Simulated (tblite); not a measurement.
**Geometry relaxation, with input and output: C$_{4}$H$_{11}$FP$_{2}$Si$_{2}$**

C$_{4}$H$_{11}$FP$_{2}$Si$_{2}$, computed with GFN2-xTB geometry optimisation, gas phase (tblite 0.8.0).

It belongs to a series of runs on one base structure; here: H on C replaced by CH2SiH3.

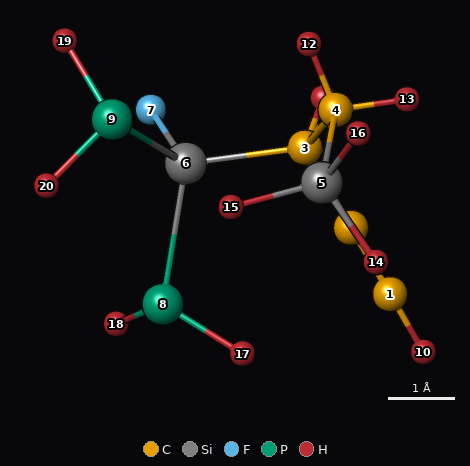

**Figure 1.** The input geometry (ball-and-stick view, seen at a tilt; atoms are numbered from 1 in the order of the input). Bond lengths as drawn: C–C 1.22 to 1.49 Å, C–H 1.06 to 1.14 Å, C–Si 1.85 to 1.87 Å, F–Si 1.69 Å, H–P 1.45 to 1.47 Å, H–Si 1.47 to 1.49 Å and P–Si 2.21 to 2.22 Å.

### Input file
```
{"job": {"kind": "relax", "xc": "GFN2-xTB", "basis": "xTB"}, "charge": 0, "multiplicity": 1}
C      0.900700    -2.464100    -1.402300
C      0.563200    -1.296300    -1.353200
C      0.182500     0.119000    -1.285300
C      1.284000     0.995400    -0.811800
Si     1.909400     0.594800     0.900800
Si    -1.439400     0.300600    -0.407300
F     -2.633400     0.665800    -1.539500
P     -1.882700    -1.633600     0.555800
P     -1.402700     1.850600     1.177800
H      1.176900    -3.485400    -1.453100
H     -0.015400     0.434700    -2.358900
H      1.062900     2.078400    -0.913500
H      2.154400     0.826400    -1.489300
H      2.538000    -0.740200     0.962000
H      0.881200     0.707400     1.940900
H      3.019600     1.560100     1.154400
H     -0.790300    -2.567700     0.402000
H     -3.167600    -2.184600     0.104900
H     -2.235800     2.957100     0.671900
H     -2.110600     1.292200     2.321000
```

The first line tells a small driver script what to run in tblite; the rest is the geometry in Å.

Run on 1 CPU thread, shared host.

Run as:
```bash
OMP_NUM_THREADS=1 python <driver script> task.json out
```

### The program's output
```
step      E/eV     max force
  0    -743.16949    2.459
  1    -743.52796    3.645
  2    -743.64401    5.282
  3    -744.05060    1.546
  4    -744.27431    1.799
  5    -744.47451    1.640
  6    -744.52188    0.740
  7    -744.55878    0.543
  8    -744.57941    0.657
  9    -744.60342    0.544
 10    -744.62355    0.368
 11    -744.64157    0.352
 12    -744.65648    0.358
 13    -744.67261    0.384
 14    -744.68824    0.376
 15    -744.70009    0.271
 16    -744.70788    0.243
 17    -744.71293    0.182
 18    -744.71769    0.226
 19    -744.72398    0.234
 20    -744.73123    0.224
 21    -744.73722    0.169
 22    -744.74156    0.178
 23    -744.74523    0.179
 24    -744.74829    0.147
 25    -744.75102    0.121
 26    -744.75333    0.126
 27    -744.75539    0.116
 28    -744.75749    0.145
 29    -744.75956    0.117
 30    -744.76138    0.101
 31    -744.76296    0.099
 32    -744.76439    0.101
 33    -744.76575    0.098
 34    -744.76702    0.073
 35    -744.76815    0.100
 36    -744.76911    0.085
 37    -744.76989    0.066
 38    -744.77057    0.075
 39    -744.77128    0.089
 40    -744.77210    0.100
 41    -744.77291    0.078
 42    -744.77359    0.061
 43    -744.77415    0.056
 44    -744.77475    0.058
 45    -744.77557    0.082
 46    -744.77657    0.083
 47    -744.77747    0.067
 48    -744.77811    0.055
 49    -744.77864    0.056
 50    -744.77930    0.072
 51    -744.78007    0.089
 52    -744.78091    0.079
 53    -744.78173    0.094
 54    -744.78261    0.094
 55    -744.78354    0.085
 56    -744.78502    0.118
 57    -744.78644    0.110
 58    -744.78763    0.084
 59    -744.78823    0.155
 60    -744.78959    0.116
 61    -744.79108    0.113
 62    -744.79444    0.243
 63    -744.79572    0.084
 64    -744.79739    0.078
 65    -744.79669    0.396
 66    -744.80057    0.086
 67    -744.80194    0.092
 68    -744.79935    0.521
 69    -744.80716    0.075
 70    -744.80937    0.066
 71    -744.80420    0.567
 72    -744.81365    0.072
 73    -744.81533    0.075
 74    -744.81692    0.248
 75    -744.81872    0.071
 76    -744.81970    0.066
 77    -744.82255    0.068
 78    -744.82336    0.061
 79    -744.82403    0.053
 80    -744.82448    0.050
 81    -744.82493    0.043
 82    -744.82532    0.041
 83    -744.82574    0.039
 84    -744.82614    0.042
 85    -744.82653    0.050
 86    -744.82709    0.072
 87    -744.82794    0.080
 88    -744.82889    0.062
 89    -744.82952    0.072
 90    -744.82992    0.043
 91    -744.83032    0.045
 92    -744.83073    0.038
 93    -744.83130    0.047
 94    -744.83182    0.059
 95    -744.83223    0.050
 96    -744.83264    0.041
 97    -744.83302    0.035
 98    -744.83329    0.029
 99    -744.83348    0.031
100    -744.83366    0.029
101    -744.83386    0.028
102    -744.83409    0.031
103    -744.83432    0.026
104    -744.83447    0.024
105    -744.83456    0.023
106    -744.83464    0.035
107    -744.83475    0.040
108    -744.83490    0.086
109    -744.83508    0.029
110    -744.83523    0.022
111    -744.83526    0.019
112    -744.83532    0.014
113    -744.83538    0.017
114    -744.83549    0.024
115    -744.83558    0.020
116    -744.83565    0.017
117    -744.83570    0.012
118    -744.83575    0.021
119    -744.83583    0.025
120    -744.83592    0.021
121    -744.83598    0.017
122    -744.83603    0.014
123    -744.83609    0.019
124    -744.83615    0.023
125    -744.83623    0.021
126    -744.83629    0.016
127    -744.83634    0.028
128    -744.83639    0.031
129    -744.83646    0.036
130    -744.83654    0.028
131    -744.83664    0.019
132    -744.83671    0.015
133    -744.83677    0.013
134    -744.83681    0.016
135    -744.83686    0.016
136    -744.83692    0.016
137    -744.83699    0.016
138    -744.83708    0.027
139    -744.83717    0.035
140    -744.83725    0.028
141    -744.83730    0.018
142    -744.83734    0.010
143    -744.83736    0.009
```

### Trajectory as extended XYZ (Å, eV, eV/Å), 5 of the 144 frames kept, from step=0 to step=143
```
20
Properties=species:S:1:pos:R:3:forces:R:3 step=0 energy=-743.16949
C     0.9007   -2.4641   -1.4023   -0.4210   1.5940   0.0100
C     0.5632   -1.2963   -1.3532    0.6370  -1.0570  -0.0830
C     0.1825    0.1190   -1.2853    0.1280  -0.5750  -2.3870
C     1.2840    0.9954   -0.8118    1.4870   0.7370  -0.4470
Si    1.9094    0.5948    0.9008    0.9510   0.0480   1.1110
Si   -1.4394    0.3006   -0.4073   -2.2270  -0.2400  -0.2250
F    -2.6334    0.6658   -1.5395    0.7670  -0.1260   0.4650
P    -1.8827   -1.6336    0.5558   -0.8290  -1.0150   1.6810
P    -1.4027    1.8506    1.1778    0.0550   1.4020   0.6910
H     1.1769   -3.4854   -1.4531   -0.0810   0.3850  -0.0110
H    -0.0154    0.4347   -2.3589    0.0000  -0.4380   0.6680
H     1.0629    2.0784   -0.9135   -0.2280  -0.6080   0.0970
H     2.1544    0.8264   -1.4893   -0.3540   0.1780   0.2330
H     2.5380   -0.7402    0.9620   -0.1870   0.1200  -0.1110
H     0.8812    0.7074    1.9409    0.1470  -0.1430  -0.0700
H     3.0196    1.5601    1.1544   -0.3400  -0.2150  -0.0430
H    -0.7903   -2.5677    0.4020   -1.3290   0.6550  -0.6280
H    -3.1676   -2.1846    0.1049    1.6950   0.3010  -0.1860
H    -2.2358    2.9571    0.6719    0.1640  -1.4530   0.5850
H    -2.1106    1.2922    2.3210   -0.0350   0.4510  -1.3530
20
Properties=species:S:1:pos:R:3:forces:R:3 step=36 energy=-744.76911
C     0.9268   -2.4331   -1.4522    0.0240  -0.0570  -0.0040
C     0.6071   -1.2817   -1.3737    0.0120   0.0450  -0.0040
C     0.1973    0.0941   -1.2713   -0.0590   0.0290  -0.0110
C     1.3415    0.9874   -0.7848   -0.0100   0.0100   0.0160
Si    2.0629    0.4996    0.9089    0.0080  -0.0090   0.0040
Si   -1.4098    0.2480   -0.1977   -0.0780  -0.0260   0.0230
F    -2.5473    0.4938   -1.3556    0.0010  -0.0080  -0.0400
P    -2.0721   -1.6260    0.9023    0.0140   0.0340  -0.0250
P    -1.4241    2.1548    1.0218    0.0250   0.0080  -0.0110
H     1.2341   -3.4308   -1.5414    0.0080  -0.0490  -0.0030
H    -0.0994    0.4137   -2.2790   -0.0130   0.0270  -0.0120
H     0.9690    2.0144   -0.7365    0.0290   0.0060   0.0060
H     2.1359    0.9771   -1.5368   -0.0250   0.0010   0.0280
H     2.6698   -0.8298    0.8302   -0.0120  -0.0050  -0.0060
H     0.9770    0.4952    1.8996    0.0220  -0.0100  -0.0060
H     3.0903    1.4854    1.2478   -0.0110   0.0060   0.0180
H    -1.0522   -2.4089    0.3935    0.0090   0.0270   0.0210
H    -2.9366   -1.9911   -0.1184    0.0200   0.0070   0.0190
H    -2.6362    2.5774    0.5024    0.0110  -0.0360   0.0080
H    -2.0391    1.5713    2.1184    0.0250  -0.0010  -0.0220
20
Properties=species:S:1:pos:R:3:forces:R:3 step=72 energy=-744.81365
C     0.9196   -2.3731   -1.5403   -0.0600  -0.0380   0.0130
C     0.5668   -1.2315   -1.4539    0.0140   0.0270  -0.0140
C     0.1740    0.1485   -1.3182    0.0020   0.0100   0.0070
C     1.2966    0.9830   -0.6923    0.0080   0.0120   0.0300
Si    2.0144    0.2952    0.9300   -0.0080  -0.0200   0.0260
Si   -1.4932    0.2990   -0.3449    0.0030   0.0190   0.0120
F    -2.6087    0.3332   -1.5425    0.0110  -0.0230   0.0040
P    -2.0810   -1.4233    1.0058   -0.0160   0.0190   0.0220
P    -1.6181    2.3594    0.5703   -0.0230  -0.0010  -0.0190
H     1.2120   -3.3766   -1.6288    0.0110   0.0020  -0.0150
H    -0.0339    0.5373   -2.3240   -0.0310  -0.0190   0.0050
H     0.9128    1.9906   -0.5036    0.0110   0.0160  -0.0570
H     2.1041    1.0845   -1.4230   -0.0210   0.0140   0.0290
H     2.7133   -0.9636    0.6843    0.0460  -0.0060  -0.0110
H     0.9288    0.0425    1.8854   -0.0470   0.0310  -0.0010
H     2.9331    1.3056    1.4571   -0.0010  -0.0250   0.0100
H    -0.8713   -2.0818    0.8865    0.0220   0.0050  -0.0310
H    -2.6532   -2.1388   -0.0319    0.0240  -0.0190  -0.0230
H    -2.9966    2.3192    0.6991    0.0380  -0.0240   0.0040
H    -1.4246    1.9014    1.8624    0.0180   0.0200   0.0090
20
Properties=species:S:1:pos:R:3:forces:R:3 step=107 energy=-744.83475
C     0.7981   -2.3785   -1.5794    0.0030   0.0320  -0.0090
C     0.5347   -1.2130   -1.4863    0.0200  -0.0350  -0.0030
C     0.1675    0.1699   -1.3230   -0.0060   0.0110  -0.0060
C     1.2852    0.9869   -0.6658    0.0020   0.0040   0.0000
Si    1.9332    0.2804    0.9788   -0.0010   0.0020   0.0010
Si   -1.5048    0.2895   -0.3579   -0.0150   0.0040  -0.0030
F    -2.6191    0.2349   -1.5536   -0.0010   0.0010   0.0070
P    -2.0239   -1.4613    0.9868    0.0030   0.0250   0.0110
P    -1.6825    2.3951    0.4234   -0.0130   0.0090  -0.0070
H     1.0591   -3.3870   -1.6972    0.0060  -0.0230  -0.0020
H    -0.0377    0.5799   -2.3210    0.0100   0.0010   0.0070
H     0.9145    2.0049   -0.5041   -0.0130  -0.0080  -0.0030
H     2.1193    1.0735   -1.3676   -0.0110  -0.0120   0.0020
H     2.6589   -0.9649    0.7349   -0.0020  -0.0040   0.0090
H     0.7977    0.0221    1.8762    0.0080   0.0090  -0.0010
H     2.8201    1.2770    1.5797    0.0030   0.0000  -0.0030
H    -0.7414   -1.9787    0.9844    0.0020   0.0030   0.0020
H    -2.4050   -2.2472   -0.0871   -0.0070  -0.0120  -0.0230
H    -2.9665    2.2161    0.9053    0.0010  -0.0040   0.0030
H    -1.1127    2.1114    1.6509    0.0110  -0.0020   0.0190
20
Properties=species:S:1:pos:R:3:forces:R:3 step=143 energy=-744.83736
C     0.8168   -2.3813   -1.6107    0.0000   0.0040   0.0070
C     0.5318   -1.2230   -1.4972    0.0000  -0.0020  -0.0010
C     0.1597    0.1592   -1.3301   -0.0030   0.0030   0.0010
C     1.2811    0.9734   -0.6755   -0.0040   0.0020   0.0030
Si    1.9040    0.3014    0.9930    0.0030  -0.0020   0.0010
Si   -1.5138    0.2920   -0.3668    0.0030  -0.0040   0.0010
F    -2.6276    0.2539   -1.5626    0.0000   0.0050   0.0050
P    -2.0593   -1.4667    0.9547   -0.0060   0.0060  -0.0040
P    -1.6945    2.3882    0.4422    0.0000  -0.0050  -0.0070
H     1.0900   -3.3866   -1.7333   -0.0030  -0.0020  -0.0030
H    -0.0421    0.5701   -2.3283    0.0040  -0.0010  -0.0010
H     0.9224    1.9994   -0.5429   -0.0050   0.0040   0.0030
H     2.1242    1.0296   -1.3693   -0.0040  -0.0010   0.0000
H     2.5565   -0.9928    0.8034    0.0010   0.0000   0.0010
H     0.7684    0.1419    1.9129    0.0040   0.0040  -0.0050
H     2.8477    1.2764    1.5405    0.0030  -0.0050   0.0000
H    -0.7609   -1.9344    1.0501    0.0030   0.0010   0.0010
H    -2.3336   -2.2732   -0.1379    0.0070  -0.0060  -0.0010
H    -2.9382    2.1667    1.0062   -0.0020   0.0050  -0.0020
H    -1.0378    2.1167    1.6290   -0.0010  -0.0050   0.0010
```

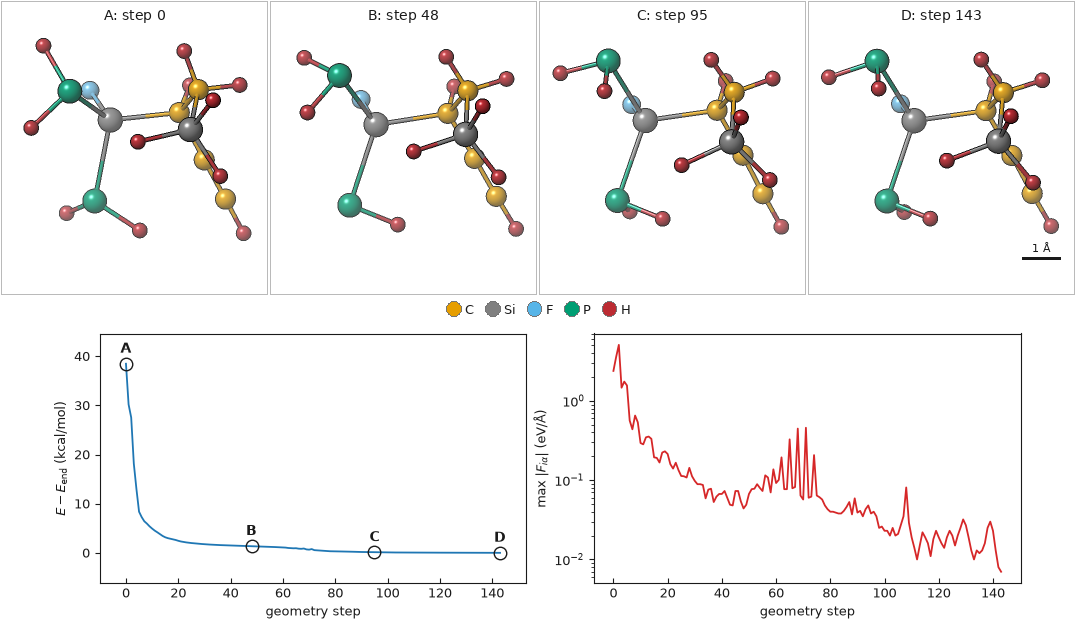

**Figure 2.** Frames of the relaxation (ball-and-stick view, seen at a tilt) above the curves, on which the letters mark them (steps are counted from 0).

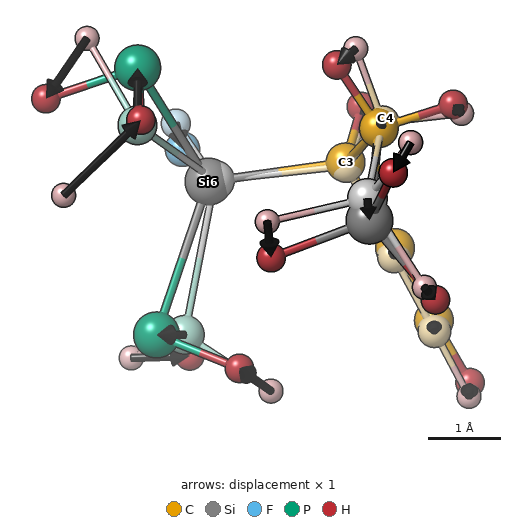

**Figure 3.** Start (faint) and end (solid) with the displacements as black arrows, at true length (ball-and-stick view, seen at a tilt). The two geometries are laid on each other by the best rigid fit. Over 143 geometry steps the energy falls by 38.5 kcal/mol. The largest force component goes from 2.4 to 0.007 eV/Å. The atom that moves furthest after the best rigid fit is H20 (1.54 Å). By element the largest moves are H 1.54 Å, P 0.96 Å, F 0.40 Å, Si 0.31 Å, C 0.24 Å. Among the contacts that change: P9–H19 1.475 → 1.383 Å, P8–H18 1.469 → 1.385 Å, C3–Si6 1.853 → 1.936 Å, P9–H20 1.456 → 1.383 Å. Among the angles that change: H17–P8–H18 112.7° → 92.5°, Si6–P8–H18 111.8° → 92.3°, Si6–P8–H17 111.6° → 94.4°. (Atoms are counted from 1 in the order of the input.)

### Key numbers

| quantity | value |
| --- | --- |
| outcome | converged |
| total energy | −744.8374 eV |
| wall time | 3.3 s |
| peak memory | 0.18 GiB |

Hardware used: one thread of Arm Neoverse N1. The machine was shared with other jobs.
